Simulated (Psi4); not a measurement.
**CH4BCl (SMILES CBCl) at HF/cc-pCVTZ (density fitting, sweep point 4)**

What is the energy change on altering one bond length of CH4BCl at HF/cc-pCVTZ (density fitting, sweep point 4)? The job is set up through a Python script.

The calculation is run with Psi4 1.11.

## (1) The molecule

CH4BCl has 7 atoms, charge 0, and is taken as a singlet. SMILES: `CBCl`. The shape is that of a PBE0-D4/def2-TZVP optimisation.

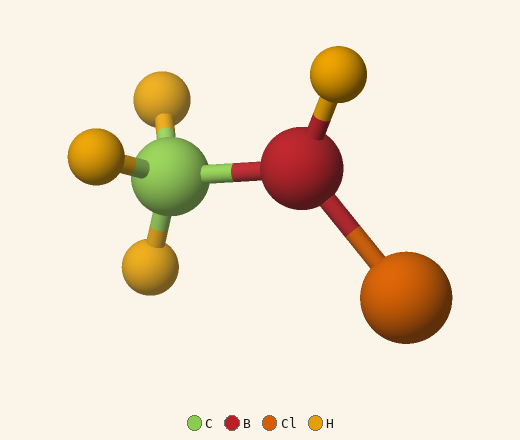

The structure, seen from a chosen angle (carbon green, boron red, chlorine orange, hydrogen amber).

## (2) A single-point energy at HF/cc-pCVTZ (density fitting, sweep point 4)

The input, job.py:

```python
import psi4

psi4.set_memory('1600 MB')
psi4.set_num_threads(1)
psi4.core.set_output_file('run.log', False)

m = psi4.geometry("""
0 1
C     -0.618500     0.323300    -0.126800
B      0.777600    -0.313900     0.078200
Cl     0.975400    -1.856900     0.880400
H     -1.454000    -0.274000     0.237800
H     -0.767500     0.541800    -1.191000
H     -0.637600     1.302900     0.367500
H      1.785800     0.208800    -0.291700
symmetry c1
""")

options = {'basis': 'cc-pCVTZ', 'puream': True, 'scf_type': 'df'}
psi4.set_options(options)

energy_value = psi4.energy("scf", molecule=m)
print(f'scf energy: {energy_value:.10f} Eh')
for k, v in sorted(psi4.core.scalar_variables().items()):
    print(f'{k:45s} {v:18.10f}')
```

The run is started by

```sh
$ python job.py
```

run.log:

```text
=> Loading Basis Set <=

    Name: CC-PCVTZ
    Role: ORBITAL
    Keyword: BASIS

         ---------------------------------------------------------
                                   SCF
                              RHF Reference
                        1 Threads,   1525 MiB Core
         ---------------------------------------------------------

  ==> Geometry <==

    Molecular point group: c1
    Full point group: C1

    Geometry (in Angstrom), charge = 0, multiplicity = 1:

       Center              X                  Y                   Z               Mass
    ------------   -----------------  -----------------  -----------------  -----------------
         C           -1.169476530914     1.334701497494    -0.598367415031    12.000000000000
         B            0.226623469086     0.697501497494    -0.393367415031    11.009305360000
         CL           0.424423469086    -0.845498502506     0.408832584969    34.968852682000
         H           -2.004976530914     0.737401497494    -0.233767415031     1.007825032230
         H           -1.318476530914     1.553201497494    -1.662567415031     1.007825032230
         H           -1.188576530914     2.314301497494    -0.104067415031     1.007825032230
         H            1.234823469086     1.220201497494    -0.763267415031     1.007825032230

  Running in c1 symmetry.

  Rotational constants: A =      1.41801  B =      0.17102  C =      0.15695 [cm^-1]
  Rotational constants: A =  42510.73773  B =   5127.13494  C =   4705.17709 [MHz]
  Nuclear repulsion =   83.586605246214631

  Charge       = 0
  Multiplicity = 1
  Electrons    = 32
  Nalpha       = 16
  Nbeta        = 16

  ==> Algorithm <==

  SCF Algorithm Type is DF.
  DIIS enabled.
  MOM disabled.
  Fractional occupation disabled.
  Guess Type is SAD.
  Energy threshold   = 1.00e-06
  Density threshold  = 1.00e-06
  Integral threshold = 1.00e-12

  ==> Primary Basis <==

  Basis Set: CC-PCVTZ
    Blend: CC-PCVTZ
    Number of shells: 73
    Number of basis functions: 201
    Number of Cartesian functions: 227
    Spherical Harmonics?: true
    Max angular momentum: 3

   => Loading Basis Set <=

    Name: (CC-PCVTZ AUX)
    Role: JKFIT
    Keyword: DF_BASIS_SCF

  ==> Integral Setup <==

  DFHelper Memory: AOs need 0.108 GiB; user supplied 1.118 GiB.
  SCF_SUBTYPE=INCORE selected. In-core MEM_DF algorithm will be used.
  Using in-core AOs.

  ==> MemDFJK: Density-Fitted J/K Matrices <==

    J tasked:                   Yes
    K tasked:                   Yes
    wK tasked:                   No
    Memory [MiB]:              1144
    Algorithm:                 Core
    Schwarz Cutoff:           1E-12
    Mask sparsity (%):       6.5097
    Fitting Condition:        1E-10

   => Auxiliary Basis Set <=

  Basis Set: (CC-PCVTZ AUX)
    Blend: DEF2-UNIVERSAL-JKFIT
    Number of shells: 112
    Number of basis functions: 350
    Number of Cartesian functions: 413
    Spherical Harmonics?: true
    Max angular momentum: 4

  Minimum eigenvalue in the overlap matrix is 7.7928609756E-04.
  Reciprocal condition number of the overlap matrix is 1.0720926993E-04.
    Using symmetric orthogonalization.

  ==> Pre-Iterations <==

  SCF Guess: Superposition of Atomic Densities via on-the-fly atomic UHF (no occupation information).

   -------------------------
    Irrep   Nso     Nmo
   -------------------------
     A        201     201
   -------------------------
    Total     201     201
   -------------------------

  ==> Iterations <==

                           Total Energy        Delta E     RMS |[F,P]|

   @DF-RHF iter SAD:  -523.83312030150284   -5.23833e+02   0.00000e+00
   @DF-RHF iter   1:  -524.38258788810674   -5.49468e-01   1.97699e-03 ADIIS/DIIS
   @DF-RHF iter   2:  -524.45300057012855   -7.04127e-02   7.88915e-04 ADIIS/DIIS
   @DF-RHF iter   3:  -524.46538194673587   -1.23814e-02   1.48659e-04 ADIIS/DIIS
   @DF-RHF iter   4:  -524.46654246326807   -1.16052e-03   4.82649e-05 DIIS
   @DF-RHF iter   5:  -524.46662179972952   -7.93365e-05   1.12371e-05 DIIS
   @DF-RHF iter   6:  -524.46662901603042   -7.21630e-06   3.07506e-06 DIIS
   @DF-RHF iter   7:  -524.46662953188400   -5.15854e-07   1.06965e-06 DIIS
   @DF-RHF iter   8:  -524.46662960970252   -7.78185e-08   3.26105e-07 DIIS
  Energy and wave function converged.

  ==> Post-Iterations <==

    Orbital Energies [Eh]
    ---------------------

    Doubly Occupied:

       1A   -104.827633     2A    -11.209545     3A    -10.554585
       4A     -8.021003     5A     -8.020197     6A     -8.019896
       7A     -7.652741     8A     -1.108178     9A     -0.963365
      10A     -0.674096    11A     -0.593643    12A     -0.562291
      13A     -0.531810    14A     -0.504272    15A     -0.474660
      16A     -0.431540

    Virtual:

      17A      0.092772    18A      0.144300    19A      0.192700
      20A      0.198801    21A      0.202706    22A      0.229429
      23A      0.299561    24A      0.307991    25A      0.328054
      26A      0.339184    27A      0.371419    28A      0.373687
      29A      0.401695    30A      0.441267    31A      0.470264
      32A      0.507270    33A      0.544154    34A      0.553803
      35A      0.582061    36A      0.620164    37A      0.621554
      38A      0.627971    39A      0.639414    40A      0.662797
      41A      0.723818    42A      0.778927    43A      0.820420
      44A      0.863686    45A      0.877967    46A      0.900349
      47A      0.908822    48A      0.988016    49A      1.056987
      50A      1.085204    51A      1.110802    52A      1.138893
      53A      1.193155    54A      1.199888    55A      1.233970
      56A      1.253216    57A      1.322033    58A      1.359627
      59A      1.364720    60A      1.424193    61A      1.456125
      62A      1.494130    63A      1.536093    64A      1.542520
      65A      1.581899    66A      1.587247    67A      1.686255
      68A      1.722840    69A      1.789295    70A      1.911421
      71A      1.943083    72A      2.005032    73A      2.063578
      74A      2.066967    75A      2.112422    76A      2.160602
      77A      2.179395    78A      2.185987    79A      2.210022
      80A      2.242529    81A      2.264759    82A      2.304238
      83A      2.323629    84A      2.418604    85A      2.426947
      86A      2.457440    87A      2.524241    88A      2.537681
      89A      2.556239    90A      2.600814    91A      2.645478
      92A      2.699410    93A      2.704743    94A      2.771532
      95A      2.822897    96A      2.839123    97A      2.982371
      98A      3.040555    99A      3.091923   100A      3.099049
     101A      3.136836   102A      3.215161   103A      3.281686
     104A      3.327854   105A      3.332835   106A      3.396784
     107A      3.401518   108A      3.424101   109A      3.550338
     110A      3.559492   111A      3.577979   112A      3.629765
     113A      3.728423   114A      3.744315   115A      3.775376
     116A      3.823823   117A      3.930720   118A      3.939195
     119A      3.942841   120A      3.955155   121A      4.055293
     122A      4.096895   123A      4.140717   124A      4.189236
     125A      4.233789   126A      4.300546   127A      4.345256
     128A      4.412848   129A      4.423142   130A      4.452202
     131A      4.504830   132A      4.514004   133A      4.606144
     134A      4.647244   135A      4.672566   136A      4.876168
     137A      5.032871   138A      5.052843   139A      5.171931
     140A      5.266686   141A      5.293381   142A      5.407645
     143A      5.485420   144A      5.532018   145A      5.591136
     146A      5.612128   147A      5.697087   148A      6.178998
     149A      6.209704   150A      6.250810   151A     10.285772
     152A     10.299601   153A     10.362818   154A     10.443473
     155A     10.482061   156A     10.565060   157A     11.230721
     158A     11.573773   159A     11.753056   160A     12.662287
     161A     12.747672   162A     13.136740   163A     16.396677
     164A     16.426376   165A     16.506842   166A     17.020762
     167A     18.195455   168A     37.088428   169A     37.088641
     170A     37.088672   171A     37.089473   172A     37.095136
     173A     37.100524   174A     37.102719   175A     37.423393
     176A     37.447271   177A     37.505724   178A     37.530974
     179A     37.551371   180A     41.734818   181A     41.749850
     182A     41.827107   183A     41.926279   184A     41.935946
     185A     46.635094   186A     46.643110   187A     46.680060
     188A     46.721323   189A     46.749789   190A     55.001791
     191A     55.094574   192A     55.536082   193A     56.130686
     194A     56.595017   195A     56.865766   196A     60.325698
     197A     81.905473   198A     81.916825   199A     81.974463
     200A     86.530313   201A    103.606669

    Final Occupation by Irrep:
              A
    DOCC [    16 ]
    NA   [    16 ]
    NB   [    16 ]

  @DF-RHF Final Energy:  -524.46662960970252

   => Energetics <=

    Nuclear Repulsion Energy =             83.5866052462146314
    One-Electron Energy =                -887.8075371912435685
    Two-Electron Energy =                 279.7543023353264289
    Total Energy =                       -524.4666296097025224

Computation Completed

Properties will be evaluated at   0.000000,   0.000000,   0.000000 [a0]

Properties computed using the SCF density matrix

 Multipole Moments:

 ------------------------------------------------------------------------------------
     Multipole            Electronic (a.u.)      Nuclear  (a.u.)        Total (a.u.)
 ------------------------------------------------------------------------------------

 L = 1.  Multiply by 2.5417464519 to convert [e a0] to [Debye]
 Dipole X            :          3.4248682           -3.6769327           -0.2520645
 Dipole Y            :         -5.0823674            5.5696804            0.4873129
 Dipole Z            :          2.3570661           -2.5899779           -0.2329118
 Magnitude           :                                                    0.5960355

 ------------------------------------------------------------------------------------

	total time  =          3 seconds =       0.05 minutes
```

On the terminal:

```text
scf energy: -524.4666296097 Eh
CURRENT ENERGY                                   -524.4666296097
CURRENT REFERENCE ENERGY                         -524.4666296097
DD SOLVATION ENERGY                                 0.0000000000
HF KINETIC ENERGY                                 524.4489703236
HF POTENTIAL ENERGY                             -1048.9155999333
HF TOTAL ENERGY                                  -524.4666296097
HF VIRIAL RATIO                                     2.0000336721
NUCLEAR REPULSION ENERGY                           83.5866052462
ONE-ELECTRON ENERGY                              -887.8075371912
PCM POLARIZATION ENERGY                             0.0000000000
PE ENERGY                                           0.0000000000
SCF ITERATION ENERGY                             -524.4666296097
SCF ITERATIONS                                      8.0000000000
SCF TOTAL ENERGY                                 -524.4666296097
TWO-ELECTRON ENERGY                               279.7543023353
```

Run time: 4.8 s. Hardware: 1 thread of AMD EPYC 7R43 (Zen 3), shared host; peak memory 0.38 GiB.

(Part 1 of 2 ends here.)
